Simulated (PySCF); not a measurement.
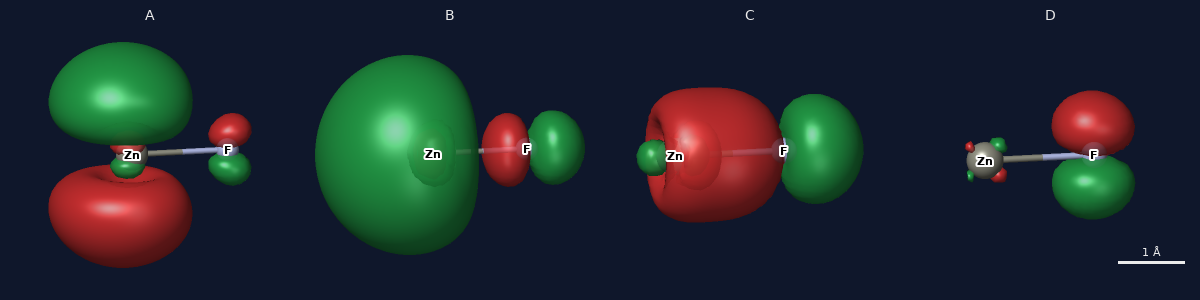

Figure 1: ZnF (charge +1). Four frontier orbitals, each drawn at the value that holds 80 % of its norm (green and red are the two phases), in no order; of a degenerate pair one member is drawn.

Level of theory: PySCF, PBE0/x2c-SVPall, spin-free X2C-1e, Gaussian nucleus, at a bond length of 1.725 Å.

Q: Name the orbitals and rank them from lowest to highest energy.

A: Orbital C: σ, occupied, −18.12 eV; mainly on F (70 %).
Orbital D: π, occupied, −17.04 eV; mainly on F (95 %).
Orbital B: σ, empty, −12.00 eV; mainly on Zn (90 %).
Orbital A: π, empty, −6.14 eV; mainly on Zn (95 %).
